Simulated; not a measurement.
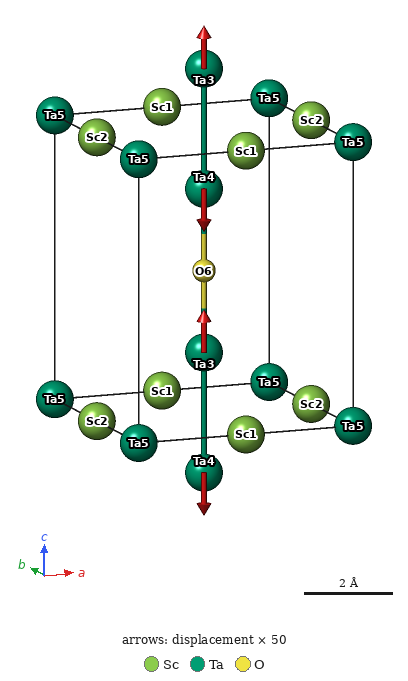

This is a relaxation of a crystal of Sc$_{2}$Ta$_{3}$O (a generated structure, set up in P4/mmm). The starting structure is drawn; red arrows show the displacements (the part carried along by the change of the cell is left out), magnified 50 times.

The picture is a ball-and-stick view of the cell of the calculation, seen slightly off an axis.

These are results of DFT PBE, scalar-relativistic, plane waves, PAW, not measurements. (plane-wave cutoff 420 eV; k-point mesh 8 × 8 × 6; occupations gaussian; smearing width 0.1 eV; collinear spin; cell and atoms relaxed; force threshold 0.01 eV/Å; at most 80 steps)

Which element moves most?

Tantalum: up to 0.020 Å, against 0.000 Å for scandium.

Describe the change and its energy.

The largest moves relative to the cell, 0.020 Å, are those of Ta3 and Ta4. Ta3 goes along +c. Sc and O stay in place. The volume changes by +0.1 %, with a = b 5.252 → 5.226 Å (−0.5 %), c 6.616 → 6.688 Å (+1.1 %). Among the contacts that change: Ta3–Ta4 2.801 → 2.872 Å, Sc1–Ta5 2.626 → 2.613 Å, Sc1–Ta3 2.976 → 2.982 Å. The space group stays P4/mmm (No. 123). Over 3 accepted moves (6 points after the start) the energy falls by 2.3 meV per atom. Largest force component: 0.32 eV/Å at the start, 0.00077 eV/Å at the end. The pressure goes from 0.23 to −0.01 GPa. The line search rejected the trial steps at points 1, 4 of the run. At 1 point the geometry stayed and the basis and grid were re-selected for the new cell (energy shift of less than 0.05 meV per atom at most each time). The run may lie on a higher electronic state than the lowest, so the end point isn't shown to be the ground-state structure. Cost: 16 min on 1 thread of Intel(R) Xeon(R) Processor @ 2.70GHz, with other jobs on the host, peak memory 0.94 GiB.
